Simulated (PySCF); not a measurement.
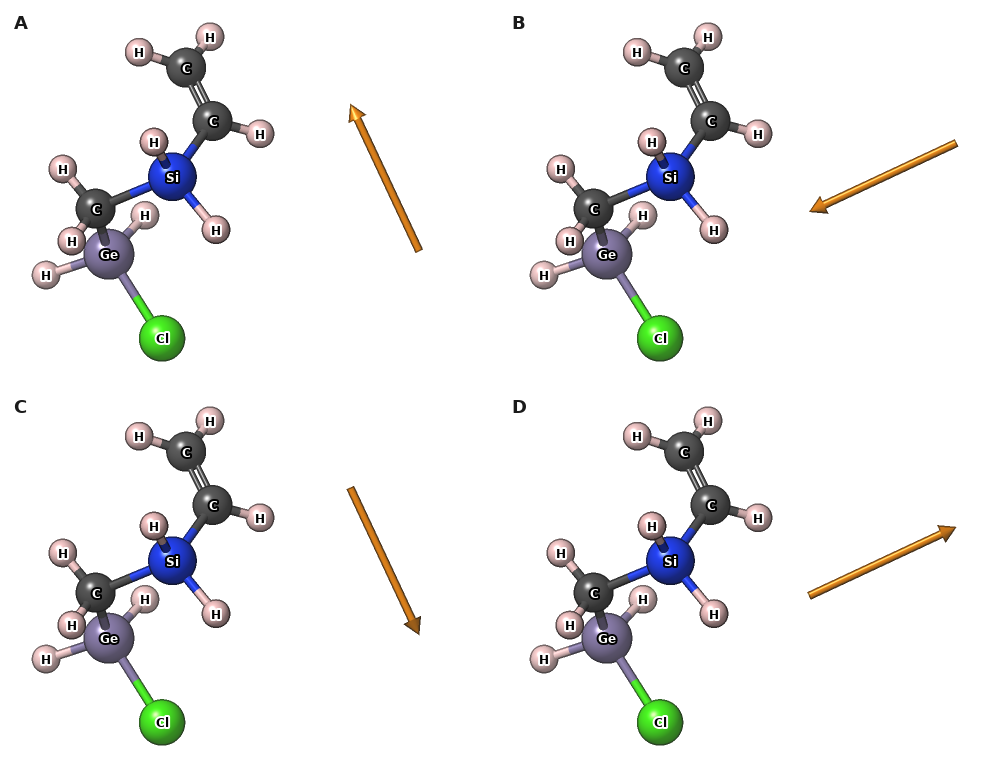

The same molecule four times, each with an arrow. The computed structure is the end point of a GFN2-xTB optimisation. No frequency run is at hand to confirm it as a minimum. Properties computed with CAM-B3LYP/def2-SVPD, gas phase (PySCF 2.14.0).

> Which arrow points along the dipole moment, from the negative to the positive end?

A. The dipole moment is 2.39 D.

The geometry is semi-empirical. Around Ge, Si such bond lengths and angles can be off by a tenth of an ångström or more and by several degrees, and values that hang on the shape move with them.

Run time: the TDDFT CAM-B3LYP/def2-SVPD run behind this (15 atoms in its input) took 65 s of wall time on one thread of Arm Neoverse V2, with a peak memory of 1 GiB. The host was shared with other jobs, which can slow a run.
